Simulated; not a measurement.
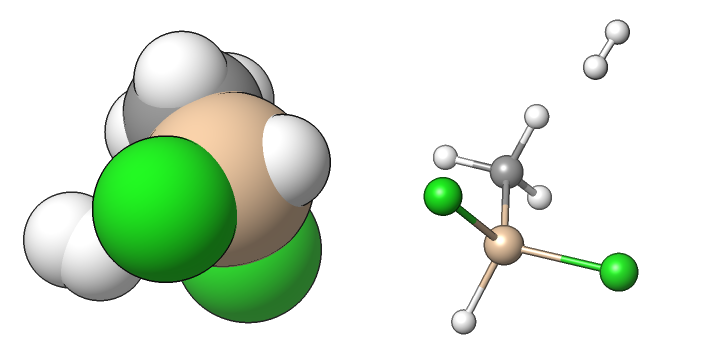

Two views of one molecule. Colours: silicon light orange, hydrogen white, chlorine green, carbon grey.

Computed geometry: PBE0-D4/def2-TZVP optimisation. No frequency run is at hand to confirm it as a minimum.

Count the atoms of each element.

Answer. CH6Cl2Si, 10 atoms: 1 carbon, 6 hydrogen, 2 chlorine and 1 silicon. Judged by distances it falls into 2 fragments: CH4Cl2Si, H2.

Count the bonded pairs by element.

Answer. 3 C–H, 2 Cl–Si, 1 Si–H, 1 H–H, 1 C–Si. Sticks follow a distance rule.

Run time: the PBE0-D4/def2-TZVP run behind this (10 atoms in its input) took 94 s of wall time on 4 threads (processor not recorded). The program was a development build.
